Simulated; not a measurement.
System: Nb(100).

The structure is that after relaxation.

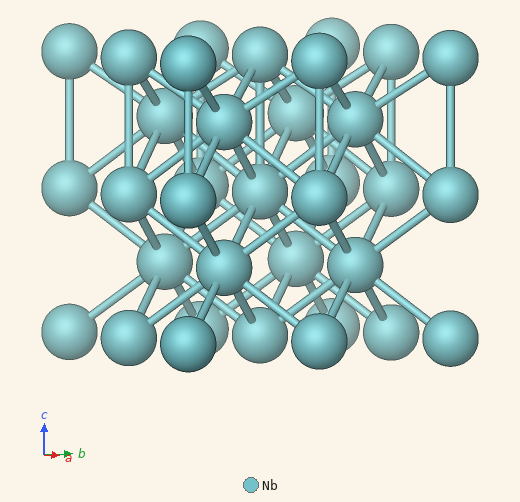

The structure (niobium teal). 2×2×1 cells are drawn. Some periodic images of atoms are drawn too.

The cell holds 5 atoms: 5 Nb. Cell: a = 3.300 Å, b = 3.300 Å, c = 24.600 Å, α = 90.0°, β = 90.0°, γ = 90.0°. Vacuum lies along c.

```xyz
5
Lattice="3.3000 0.0000 0.0000 0.0000 3.3000 0.0000 0.0000 0.0000 24.6000" Properties=species:S:1:pos:R:3
Nb    0.0000    0.0000    9.0000
Nb    1.6500    1.6500   10.6500
Nb    0.0000    0.0000   12.2994
Nb    1.6500    1.6500   13.9944
Nb    0.0000    0.0000   15.4372
```

Computed with an electronic-structure code: plane-wave DFT, PBE, built-in PAW. Settings: cutoff 420 eV, 9×9×1 k-mesh, smearing width 0.1 eV, metal Nb, face 100, adsorbate Te, site bridge, 5 layers, coverage 0, PAW set soft 2. Values taken over the cell's volume include its vacuum.

Running mean over 1.65 Å of the planar mean; the ramp of the sawtooth is left out.

What does the calculation give for the electron's electrostatic potential energy less the Fermi level against z?

In the vacuum the potential turns flat, and its height over the Fermi level, 3.73 eV, is the work function of the face beside that plateau.

The electron's electrostatic potential energy less the Fermi level by z:

| z (Å) | electron's electrostatic potential energy less the Fermi level (eV) |
| --- | --- |
| 4 | 3.73 |
| 5 | 3.71 |
| 6 | 3.62 |
| 7 | 2.86 |
| 8 | -2.82 |
| 9 | -10.6 |
| 10 | -11.0 |
| 11 | -11.0 |
| 12 | -11.1 |
| 13 | -10.6 |
| 14 | -11.6 |
| 15 | -12.9 |
| 16 | -7.36 |
| 17 | 1.52 |
| 18 | 3.35 |
| 19 | 3.57 |
| 20 | 3.59 |
| 21 | 3.60 |

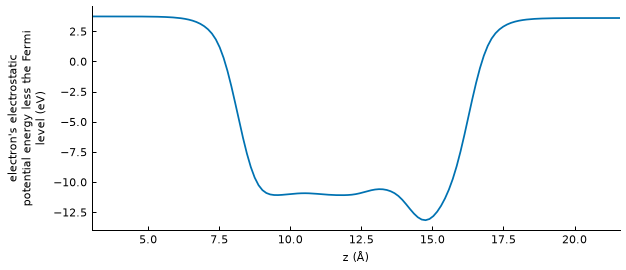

Electron's electrostatic potential energy less the Fermi level, plotted against z.

Wall times in the study that this comes from, which may hold more runs than are used here (cutoff 420 eV), all on 4 threads of Arm Neoverse V1, shared host:

| run | level | formula | atoms | k-mesh | wall time |
| --- | --- | --- | --- | --- | --- |
| relaxation of atoms | PBE | Nb | 5 | 9×9×1 | 19 s |
| relaxation of atoms and DOS | PBE | Nb20Te | 21 | 5×5×1 | 8.6 min |
| relaxation of atoms and DOS | PBE | Nb10Te | 22 | 5×5×1 | 8.1 min |
| relaxation of atoms | PBE | Nb5Te | 6 | 9×9×1 | 53 s |
| SCF | PBE | Nb20Te | 21 | 5×5×1 | 1.7 min |
| SCF | PBE | Nb | 20 | 5×5×1 | 88 s |
| SCF | PBE, spin-polarised | Te | 1 | 5×5×1 | 14 s |
| relaxation of atoms (altered settings) | PBE+D3(BJ) | Nb5Te | 6 | 9×9×1 | 60 s |
| relaxation of atoms (altered settings) | PBE | Nb | 5 | 9×9×1 | 18 s |

[Logs are printed without paths, hosts, clocks, repeated set-up lines and the standing remarks that a program may print on its own settings, such as how far it seeks lower states.]

[Hosts, paths, dates, database ids (printed as entryN), source tags and the programs' standing remarks are cut or masked in the printed files.]

[Maps of the electrostatic potential energy from the program leave out the sawtooth potential of an applied field or a dipole correction, so their vacuum need not be flat; planar profiles and work functions include it.]
